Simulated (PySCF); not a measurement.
**What a change does: excited-state calculation on C4H9B**

System: C4H9B.
Method of the first run: TDDFT PBE0/def2-SVP, vertical, gas phase, core orbitals frozen in the response (PySCF 2.14.0).

The geometry comes from this level: PBE0-D3(BJ)/def2-SVP. Text and figures count atoms from 1; the logs count them from 0 in places.

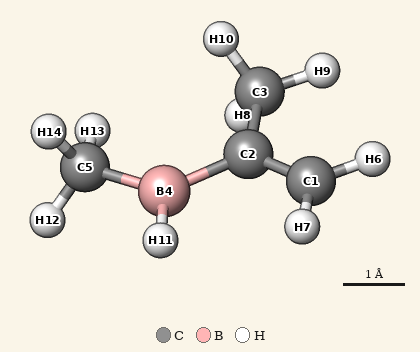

**Figure 1.** The structure as given in the input (ball-and-stick view, seen at a tilt; atoms are numbered from 1 in the order of the input). Bond lengths as drawn: B–C 1.56 Å, B–H 1.22 Å, C–C 1.35 to 1.50 Å and C–H 1.09 to 1.11 Å.

### The input, the first run
```
{"job": {"kind": "uv", "xc": "PBE0", "basis": "def2-SVP"}, "charge": 0, "multiplicity": 1}
C     -1.564114     1.260399     0.376261
C     -0.650974     0.268364     0.362036
C     -1.045808    -1.158442     0.624957
B      0.824437     0.660470     0.049330
C      2.015837    -0.351030    -0.006649
H     -2.628002     1.079256     0.577245
H     -1.268855     2.296138     0.183264
H     -0.824078    -1.796504    -0.246672
H     -2.116716    -1.262588     0.856442
H     -0.472846    -1.581206     1.466510
H      1.055554     1.840615    -0.129945
H      2.691121    -0.143710    -0.852883
H      1.739927    -1.415664    -0.012283
H      2.630829    -0.170056     0.896892
```

The first line tells a small driver script what to run in PySCF; the rest is the geometry in Å.

Command:
```bash
OMP_NUM_THREADS=1 python <driver script> task.json out
```

Hardware: 1 CPU thread, shared host.

### Output (the first run)
```
coarse grid: 11016 points
cycle   1  E = -182.2307371860  dE =  1.715e-01  |g| = 3.799e-01  |ddm| = 3.576e+00
cycle   2  E = -182.2248718715  dE =  5.865e-03  |g| = 4.146e-01  |ddm| = 9.062e-01
cycle   3  E = -182.2718507749  dE = -4.698e-02  |g| = 7.485e-02  |ddm| = 5.044e-01
cycle   4  E = -182.2731238379  dE = -1.273e-03  |g| = 2.973e-02  |ddm| = 9.110e-02
cycle   5  E = -182.2733603939  dE = -2.366e-04  |g| = 4.505e-03  |ddm| = 2.887e-02
cycle   6  E = -182.2733665549  dE = -6.161e-06  |g| = 8.909e-04  |ddm| = 6.653e-03
final grid: 104392 points
cycle   7  E = -182.3014077922  dE = -2.432e-05  |g| = 7.235e-03  |ddm| = 3.049e-02
cycle   8  E = -182.3014054669  dE =  2.325e-06  |g| = 7.867e-03  |ddm| = 1.514e-02
cycle   9  E = -182.3014223687  dE = -1.690e-05  |g| = 2.667e-04  |ddm| = 7.955e-03
cycle  10  E = -182.3014223853  dE = -1.657e-08  |g| = 1.123e-04  |ddm| = 4.140e-04
cycle  11  E = -182.3014223881  dE = -2.885e-09  |g| = 4.379e-05  |ddm| = 1.314e-04
cycle  12  E = -182.3014223886  dE = -4.482e-10  |g| = 1.599e-05  |ddm| = 5.599e-05
converged SCF energy = -182.3014223886

Static polarisability (au): isotropic 58.140, principal 38.371 58.722 77.326

Singlet excitations
state   eV       nm        f      main configurations
  1   5.3562    231.5   0.00165   H-1->L 0.99
  2   5.6436    219.7   0.00659   H-2->L 0.97
  3   5.7611    215.2   0.24217   H->L 0.93
  4   7.1808    172.7   0.00051   H-3->L 0.96
  5   7.9374    156.2   0.00651   H-4->L 0.94
  6   8.2930    149.5   0.00299   H-1->L+1 0.83, H-2->L+1 0.08
  7   8.4180    147.3   0.07656   H-5->L 0.79, H->L+1 0.14
  8   8.4577    146.6   0.05356   H->L+2 0.74, H->L+1 0.14
  9   8.4713    146.4   0.21364   H->L+1 0.61, H->L+2 0.20, H-5->L 0.10
 10   8.6791    142.9   0.00075   H-2->L+1 0.39, H-7->L 0.38, H-1->L+1 0.10

Triplet excitations (Tamm-Dancoff, eV): 3.4821 4.8243 5.1431 6.7439
```

For the second run the input was changed thus:
```diff
-"basis": "def2-SVP"
+"basis": "6-31+G*"
```

What does this change do to the results?

The total energy of the second run is 82.9 kcal/mol lower, which measures the change of settings and not a stability. The LUMO goes from −1.40 to −1.46 eV. The strongest computed line goes from 5.76 to 5.69 eV (the strongest in each run, whichever transition that is). The number of SCF iterations is the same. The basis functions go from 115 to 108.

### Output (the second run)
```
coarse grid: 11016 points
cycle   1  E = -182.4264421763  dE =  2.182e-01  |g| = 4.144e-01  |ddm| = 3.416e+00
cycle   2  E = -182.4164608224  dE =  9.981e-03  |g| = 4.568e-01  |ddm| = 2.699e+00
cycle   3  E = -182.4741406857  dE = -5.768e-02  |g| = 7.827e-02  |ddm| = 1.755e+00
cycle   4  E = -182.4755751954  dE = -1.435e-03  |g| = 2.803e-02  |ddm| = 1.156e-01
cycle   5  E = -182.4757838927  dE = -2.087e-04  |g| = 4.654e-03  |ddm| = 5.571e-02
cycle   6  E = -182.4757904434  dE = -6.551e-06  |g| = 1.041e-03  |ddm| = 2.042e-02
final grid: 104392 points
cycle   7  E = -182.4334956993  dE = -2.212e-05  |g| = 7.785e-03  |ddm| = 5.566e-02
cycle   8  E = -182.4334923476  dE =  3.352e-06  |g| = 8.652e-03  |ddm| = 2.697e-02
cycle   9  E = -182.4335129457  dE = -2.060e-05  |g| = 3.091e-04  |ddm| = 1.512e-02
cycle  10  E = -182.4335129688  dE = -2.308e-08  |g| = 1.225e-04  |ddm| = 1.401e-03
cycle  11  E = -182.4335129727  dE = -3.979e-09  |g| = 2.908e-05  |ddm| = 3.361e-04
cycle  12  E = -182.4335129729  dE = -1.921e-10  |g| = 9.986e-06  |ddm| = 5.384e-05
converged SCF energy = -182.4335129729

Static polarisability (au): isotropic 62.650, principal 44.119 62.267 81.564

Singlet excitations
state   eV       nm        f      main configurations
  1   5.3714    230.8   0.00214   H-1->L 0.99
  2   5.6432    219.7   0.04579   H-2->L 0.82, H->L 0.17
  3   5.6917    217.8   0.21390   H->L 0.79, H-2->L 0.17
  4   6.8606    180.7   0.01264   H->L+1 0.91
  5   7.2017    172.2   0.00062   H-3->L 0.96
  6   7.3651    168.3   0.02206   H->L+2 0.66, H->L+3 0.21
  7   7.4443    166.5   0.10478   H->L+3 0.72, H->L+2 0.24
  8   7.6781    161.5   0.00522   H->L+4 0.93
  9   7.7516    159.9   0.00747   H-1->L+1 0.98
 10   7.8886    157.2   0.00245   H-1->L+3 0.48, H-1->L+2 0.25, H-4->L 0.14

Triplet excitations (Tamm-Dancoff, eV): 3.4813 4.8440 5.1826 6.5258
```

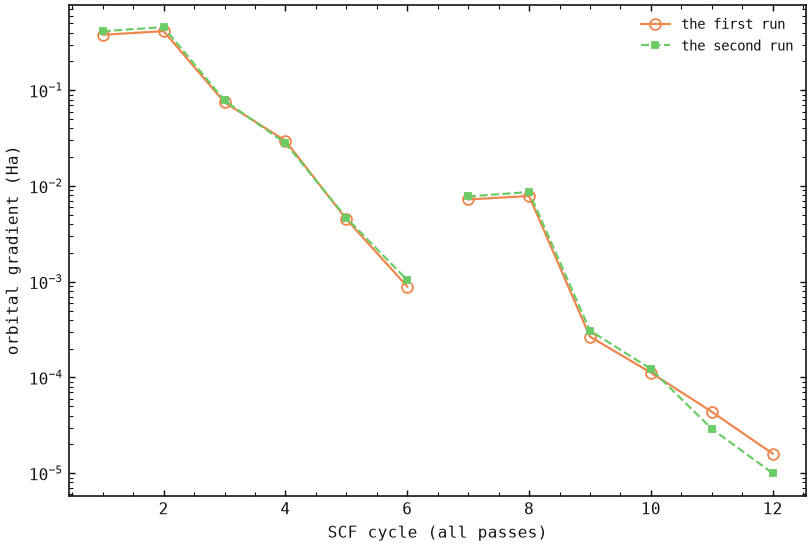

**Figure 2.** Convergence of the two runs: orbital gradient against the SCF cycle. A break in a curve parts two SCF passes (coarse and final grid). The first run takes 12 cycles in all, and the second run takes 12.

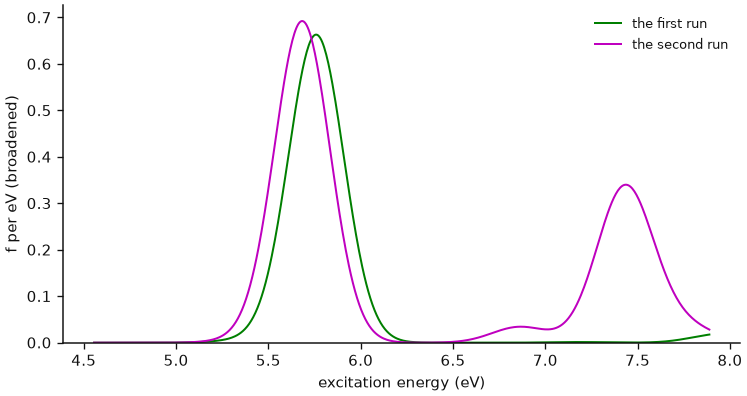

**Figure 3.** Absorption of the two runs from their computed states, each broadened by a Gaussian of 0.35 eV full width; the range ends where the shorter list of states ends.

### The two runs side by side

```csv
quantity,the first run,the second run
outcome,converged,converged
total energy (hartree),−182.301422,−182.433513
HOMO (eV),−7.64,−7.66
LUMO (eV),−1.40,−1.46
dipole moment (D),0.68,0.67
lowest excitation (eV),5.36,5.37
SCF iterations,12,12
strongest computed line (eV),5.76,5.69
basis functions,115,108
wall time (shared host),11 s,11 s
```

Hardware for the timed runs behind this: one thread of Arm Neoverse V2. The machines were shared with other jobs.
